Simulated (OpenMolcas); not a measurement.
Run report: CF2 (charge +1), excited-state calculation (part 1 of 3)

- system: CF2, charge +1, multiplicity 2, SMILES F[C+]F
- method: CASSCF/pc-1 (OpenMolcas 26.06)

The geometry comes from this level: PBE0-D4/def2-TZVP.

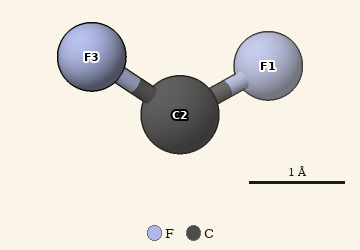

Fig. 1: The input geometry (ball-and-stick view, seen at a tilt; atoms are numbered from 1 in the order of the input).

Input:
```
* CF2 CASSCF

&GATEWAY
  COORD
  3
  bohr
  F      0.71641407     1.83866572     0.59751250
  C      0.52101639    -0.41830977     0.24050544
  F     -1.23744936    -1.42035595    -0.83803684
  BASIS = pc-1
  GROUP = NoSym

&SEWARD

&RASSCF
  FILEORB = $CurrDir/step1.RasOrb
  SPIN = 2
  NACTEL = 17 0 0
  INACTIVE = 3
  RAS2 = 12
  CIROOT = 5 5 1
  ORBLISTING = Few
```

Hardware: 1 thread of Intel Xeon @ 2.50GHz (Skylake/Cascade Lake), 176 GiB of memory available, shared host.

Launched with:
```bash
export MOLCAS_MEM=1860
pymolcas step2.input > step2.log
```

The program's output:
```
--- Start Module: gateway ---

                                              &GATEWAY

                       available to each process: 1.9 GB of memory, 1 thread

++    Symmetry information:
      ---------------------

                    Character Table for C1

                             E
                    a        1  x, y, xy, Rz, z, xz, Ry, yz, Rx, I
--

++    Basis set information:
      ----------------------

      Basis set label: F.PC-1.........

      Electronic valence basis set:
      ------------------
      Associated Effective Charge   9.000000 au
      Associated Actual Charge      9.000000 au
      Nuclear Model: Point charge

      Shell  nPrim  nBasis  Cartesian Spherical Contaminant
         s       7       3        X
         p       4       2        X
         d       1       1                 X

      Basis set label: C.PC-1.........

      Electronic valence basis set:
      ------------------
      Associated Effective Charge   6.000000 au
      Associated Actual Charge      6.000000 au
      Nuclear Model: Point charge

      Shell  nPrim  nBasis  Cartesian Spherical Contaminant
         s       7       3        X
         p       4       2        X
         d       1       1                 X

      Basis set label: F.PC-1.........

      Electronic valence basis set:
      ------------------
      Associated Effective Charge   9.000000 au
      Associated Actual Charge      9.000000 au
      Nuclear Model: Point charge

      Shell  nPrim  nBasis  Cartesian Spherical Contaminant
         s       7       3        X
         p       4       2        X
         d       1       1                 X
--

++    Molecular structure info:
      -------------------------

                    ************************************************
                    **** Cartesian Coordinates / bohr, angstrom ****
                    ************************************************

     Center  Label                x              y              z                     x              y              z
        1      F1               0.716414       1.838666       0.597513              0.379110       0.972980       0.316190
        2      C2               0.521016      -0.418310       0.240505              0.275710      -0.221360       0.127270
        3      F3              -1.237449      -1.420356      -0.838037             -0.654830      -0.751620      -0.443470

                    ***************************************
                    *    InterNuclear Distances / bohr    *
                    ***************************************

               1 F1            2 C2            3 F3
    1 F1       0.000000
    2 C2       2.293376        0.000000
    3 F3       4.061971        2.293371        0.000000

                    *******************************************
                    *    InterNuclear Distances / angstrom    *
                    *******************************************

               1 F1            2 C2            3 F3
    1 F1       0.000000
    2 C2       1.213602        0.000000
    3 F3       2.149502        1.213600        0.000000

                    **************************************
                    *    Valence Bond Angles / degree    *
                    **************************************
                          Atom centers                 Phi
                      1 F1       2 C2       3 F3       124.65
--

            Nuclear Potential Energy             67.03325685 au

--- Stop Module: gateway /rc=_RC_ALL_IS_WELL_ ---

--- Start Module: seward ---

                                              &SEWARD

                       available to each process: 1.9 GB of memory, 1 thread

               SEWARD will generate:
                  Multipole Moment integrals up to order  2
                  Kinetic Energy integrals
                  Nuclear Attraction integrals (point charge)
                  One-Electron Hamiltonian integrals
                  Velocity integrals
                  Orbital angular momentum around ( -0.0729   0.0586  -0.0337 )
                  Velocity quadrupole around ( -0.0729   0.0586  -0.0337 )
                  Two-Electron Repulsion integrals

                   Integrals are discarded if absolute value <: 1.00E-14
                   Integral cutoff threshold is set to       <: 1.00E-16

            Nuclear Potential Energy             67.03325685 au

      Basis set specifications :
      Symmetry species         a
      Basis functions           42

--- Stop Module: seward /rc=_RC_ALL_IS_WELL_ ---
--- Module seward spent 1 second ---

--- Start Module: rasscf ---

                                              &RASSCF

                       available to each process: 1.9 GB of memory, 1 thread

      Header of the ONEINT file:
      --------------------------

      OrdInt status: non-squared

      Cartesian coordinates in angstrom:
      -----------------------------------------------------
      No.  Label        X            Y            Z
      -----------------------------------------------------
       1   F1         0.37911000   0.97298000   0.31619000
       2   C2         0.27571000  -0.22136000   0.12727000
       3   F3        -0.65483000  -0.75162000  -0.44347000
      -----------------------------------------------------
      Nuclear repulsion energy =   67.03325685

++    Wave function specifications:
      -----------------------------

      Number of closed shell electrons           6
      Number of electrons in active shells      17
      Max number of holes in RAS1 space          0
      Max nr of electrons in RAS3 space          0
      Number of inactive orbitals                3
      Number of active orbitals                 12
      Number of secondary orbitals              27
      Spin quantum number                      0.5
      State symmetry                             1
--

++    Orbital specifications:
      -----------------------

      Symmetry species                           1
                                                 a
      Frozen orbitals                            0
      Inactive orbitals                          3
      Active orbitals                           12
      RAS1 orbitals                              0
      RAS2 orbitals                             12
      RAS3 orbitals                              0
      Secondary orbitals                        27
      Deleted orbitals                           0
      Number of basis functions                 42
--

++    CI expansion specifications:
      ----------------------------

      Number of CSFs                         56628
      Number of determinants                108900
      Number of root(s) required                 5
      Root chosen for geometry opt.              5
      CI roots used                              1     2     3     4     5
      weights                                0.200 0.200 0.200 0.200 0.200
      highest root included in the CI            5
      max. size of the explicit Hamiltonian    200
--

++    Optimization specifications:
      ----------------------------

      RASSCF algorithm: Conventional
      Maximum number of macro iterations       200
      Maximum number of SX iterations          100
      Threshold for RASSCF energy            1.000E-08
      Threshold for max MO rotation          1.000E-01
      Threshold for max BLB element          1.000E-04
      Level shift parameter                  5.000E-01
      Make Quasi-Newton update
--

      The MO-coefficients are taken from the file:
      step1.RasOrb
      Title: RASSCF canonical orbitals for CASPT2

      Total molecular charge    1.00

      ************************************************************************************************************************
      *                                            Wave function control section                                             *
      ************************************************************************************************************************

                                         RASSCF iterations: Energy and convergence statistics
                                         ----------------------------------------------------

          iter iter root      energy       change     param      element    value   shift minimum  type update hh:mm:ss
 Nr of preliminary CI iterations:   5
 ###############################################################################
 ###    WARNING: Large orbital rotation.                                     ###
 ###############################################################################
      Molecular orbital  15 of symmetry 1 MO space 2  weight is    0.431254
        1   1  101    0  -235.99056146    0.00E+00  -6.60E-01*   7  19 1  1.30E-01*  0.00   0.00    SX    NO    0:00:26
        2   6   36    0  -236.09249477   -1.02E-01*  1.16E-01*  12  18 1  1.54E-02*  0.00   0.00    SX    NO    0:00:22
        3   3   20    0  -236.09966979   -7.18E-03* -5.21E-02    8  18 1  6.19E-03*  0.00   0.00    SX    NO    0:00:13
        4   4   17    0  -236.10095302   -1.28E-03* -2.57E-02    8  18 1  3.03E-03*  0.00   0.00    SX    NO    0:00:16
        5   5   15    0  -236.10126633   -3.13E-04* -2.25E-02    8  18 1  1.41E-03*  0.00   1.95    LS   YES    0:00:17
        6   7   13    0  -236.10136770   -1.01E-04* -3.39E-03    6  20 1 -1.03E-03*  0.00   1.13    QN   YES    0:00:21
        7   4   13    0  -236.10137428   -6.58E-06*  1.36E-03    8  27 1 -2.07E-04*  0.00   1.31    QN   YES    0:00:16
        8   6    9    0  -236.10137502   -7.43E-07* -2.62E-04    7  31 1  3.84E-05   0.00   1.09    QN   YES    0:00:19
        9   3    6    0  -236.10137505   -2.89E-08* -8.99E-05    7  21 1 -2.28E-05   0.00   1.23    QN   YES    0:00:13
       10   3    5    0  -236.10137506   -2.79E-09   1.27E-05    8  18 1  3.27E-06   0.00   1.07    QN   YES    0:00:13
      Convergence after 10 iterations
       11   1    5    0  -236.10137506   -9.83E-11   1.27E-05    7  31 1 -8.73E-07   0.00   1.07    QN   YES    0:00:09

      ************************************************************************************************************************
                                                      Wave function printout:
                       occupation of active orbitals, and spin coupling of open shells (u,d: Spin up or down)
      ************************************************************************************************************************

      Note: transformation to natural orbitals
      has been made, which may change the order of the CSFs.

      printout of CI-coefficients larger than  0.05 for root  1
      energy=    -236.312781
      conf/sym  111111111111     Coeff  Weight
             1  22222222u000   0.95714 0.91611
            15  22222220u200   0.05683 0.00323
            21  2222222200u0   0.05165 0.00267
           212  22222u22du00  -0.11034 0.01217
           215  22222u22ud00   0.07840 0.00615
          1109  222u2222u00d   0.06290 0.00396
          2396  22222022u200   0.05301 0.00281

      printout of CI-coefficients larger than  0.05 for root  2
      energy=    -236.147558
      conf/sym  111111111111     Coeff  Weight
             4  222222220u00   0.93983 0.88328
           211  22222u222000  -0.07713 0.00595
           576  2222u222du00   0.15201 0.02311
           579  2222u222ud00  -0.10695 0.01144
           982  222u22u2dud0  -0.05793 0.00336
          1037  222u22220d0u  -0.05790 0.00335
          1112  222u22220u0d   0.05393 0.00291
          1304  22u22222du00   0.05464 0.00299
          1307  22u22222ud00  -0.05548 0.00308
          3655  222202222u00  -0.09094 0.00827
          3955  222ud222uu0d  -0.05536 0.00306

      printout of CI-coefficients larger than  0.05 for root  3
      energy=    -236.039394
      conf/sym  111111111111     Coeff  Weight
             3  222222u22000  -0.92657 0.85854
             5  2222222udu00  -0.13360 0.01785
            10  2222222uud00   0.09941 0.00988
            14  222222u20200   0.16473 0.02713
           577  2222u22d2u00  -0.05217 0.00272
           580  2222u22u2d00  -0.09779 0.00956
           593  2222u2d220u0  -0.06298 0.00397
           613  2222u2u220d0  -0.05398 0.00291
           670  2222u222d00u   0.06247 0.00390
           745  2222u222u00d   0.07006 0.00491
           939  222u22222000   0.05320 0.00283
          1308  22u2222u2d00   0.05037 0.00254

      printout of CI-coefficients larger than  0.05 for root  4
      energy=    -236.029011
      conf/sym  111111111111     Coeff  Weight
             2  2222222u2000   0.93858 0.88094
             6  222222u2du00   0.07178 0.00515
            13  2222222u0200  -0.15702 0.02466
           213  22222u2d2u00   0.12640 0.01598
           216  22222u2u2d00   0.08852 0.00784
           229  22222ud220u0   0.05448 0.00297
           249  22222uu220d0   0.07620 0.00581
           306  22222u22d00u  -0.06334 0.00401
           381  22222u22u00d  -0.08394 0.00705
          2397  2222202u2200   0.06116 0.00374
          7109  222u2u2220d0  -0.05823 0.00339

      printout of CI-coefficients larger than  0.05 for root  5
      energy=    -235.978132
      conf/sym  111111111111     Coeff  Weight
             2  2222222u2000  -0.07909 0.00626
             6  222222u2du00   0.77439 0.59969
            11  222222u2ud00  -0.53210 0.28313
            13  2222222u0200  -0.05095 0.00260
           220  22222ud2u200  -0.07785 0.00606
           578  2222u2d22u00  -0.17397 0.03027
           583  2222u22du200  -0.07880 0.00621
           616  2222u2d2uud0  -0.06237 0.00389
           673  2222u2220d0u   0.05345 0.00286
          1344  22u222d2uud0   0.06285 0.00395

      Natural orbitals and occupation numbers for root  1
      sym 1:   1.999303   1.999412   1.979545   1.973268   1.989800   1.974468   1.987346   1.976547   1.009415   0.053759
               0.032772   0.024365

      Natural orbitals and occupation numbers for root  2
      sym 1:   1.999030   1.999242   1.986864   1.961143   1.938704   1.984748   1.980846   1.990233   0.095730   1.010224
               0.029849   0.023387

      Natural orbitals and occupation numbers for root  3
      sym 1:   1.999268   1.999278   1.985680   1.980470   1.953029   1.986819   1.069333   1.947958   1.878640   0.132131
               0.036657   0.030736

      Natural orbitals and occupation numbers for root  4
      sym 1:   1.999288   1.999189   1.984371   1.971778   1.995699   1.928740   1.989361   1.035677   1.917633   0.111061
               0.036628   0.030575

      Natural orbitals and occupation numbers for root  5
      sym 1:   1.999222   1.999149   1.984534   1.976063   1.943537   1.995035   1.039990   1.979157   1.011090   1.010976
               0.038429   0.022818

      ************************************************************************************************************************
      *                                                    Final results                                                     *
      ************************************************************************************************************************

++    Final optimization conditions:
      ------------------------------

      Average CI energy                            -236.10137506
      RASSCF energy for state  5                   -235.97813165
      Super-CI energy                                -0.00000000
      RASSCF energy change                            0.00000000
      Max change in MO coefficients               2.460E-05
      Max non-diagonal density matrix element     1.268E-05
      Maximum BLB matrix element                 -8.728E-07
      (orbital pair   7,  31 in symmetry   1)
      Norm of electronic gradient            1.056E-01
--

      Final state energy(ies):
      ------------------------

::    RASSCF root number  1 Total energy:   -236.31278107
::    RASSCF root number  2 Total energy:   -236.14755786
::    RASSCF root number  3 Total energy:   -236.03939388
::    RASSCF root number  4 Total energy:   -236.02901081
::    RASSCF root number  5 Total energy:   -235.97813165

++    Molecular orbitals:
      -------------------

      Pseudonatural active orbitals and approximate occupation numbers

      Molecular orbitals for symmetry species 1: a

      Orbital                 1         2         3         4         5         6         7         8         9        10
      Energy           -26.7956  -26.7825  -11.7410   -2.0780   -2.0206   -1.4542   -1.3786   -1.1690   -1.1747   -1.0166
      Occ. No.           2.0000    2.0000    2.0000    1.9987    1.9991    1.9769    1.9724    1.9595    1.9696    1.6113
```

The OpenMolcas run behind this (3 atoms in its input) took 3.4 min of wall time on one thread of Intel Xeon Platinum 8259CL (Skylake/Cascade Lake). The machine was shared with other jobs.
